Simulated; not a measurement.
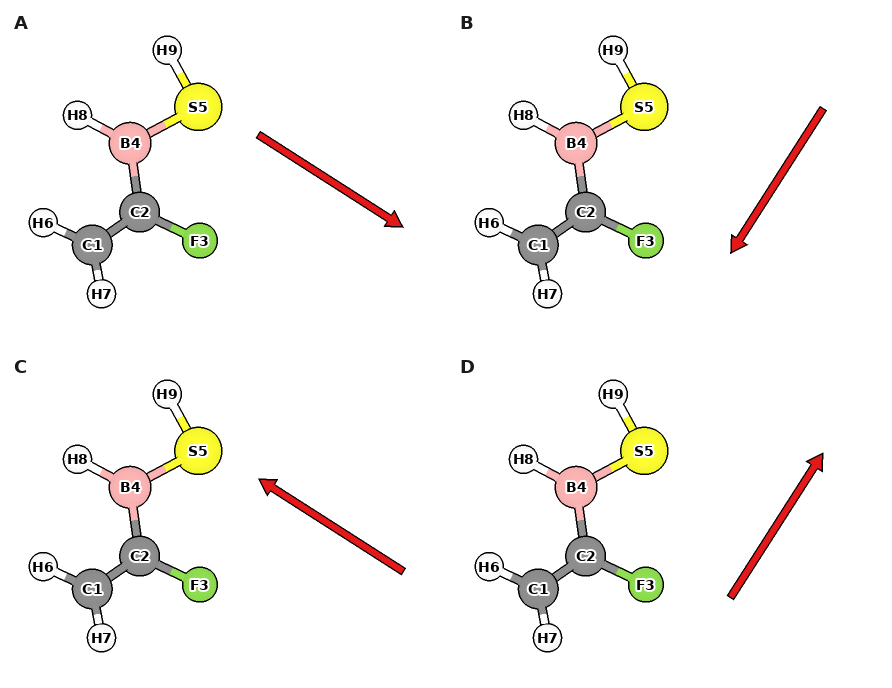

The same molecule four times, each with an arrow. The computed structure is the end point of a PBE-D4/def2-SVP optimisation. No frequency run is at hand to confirm it as a minimum. Level of theory: RKS PBE-D4/def2-SVP.

**Which arrow points along the dipole moment, from the negative to the positive end?**

C. The dipole moment is 1.61 D; it points from the side of F3 to the side of H8 (the outermost atoms at the two ends).

The run behind this (9 atoms in its input) took 28 s (wall time) on 2 threads of Arm Neoverse V1. The host was shared, and the program was a development build.
